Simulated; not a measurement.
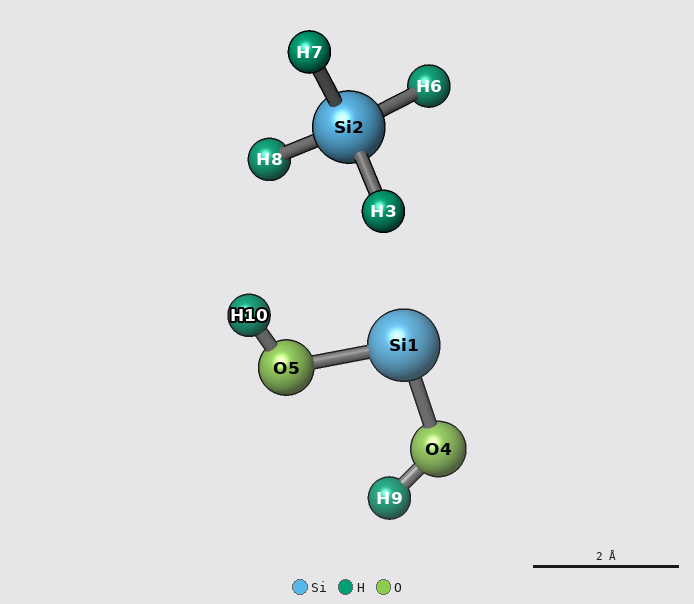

Numbered structure. Computed geometry: PBE0-D4/def2-TZVP optimisation.

Which atoms are bonded, and how long are the bonds?

```tsv
bond	length (Å)
Si1–O4	1.642
Si1–O5	1.661
Si2–H3	1.484
Si2–H6	1.481
Si2–H7	1.486
Si2–H8	1.489
O4–H9	0.964
O5–H10	0.961
```

Timing: the PBE0-D4/def2-TZVP run behind this (10 atoms in its input) needed 1.8 min of wall time on 4 threads of Arm Neoverse V1. The host was shared with other jobs. The program was a development build.
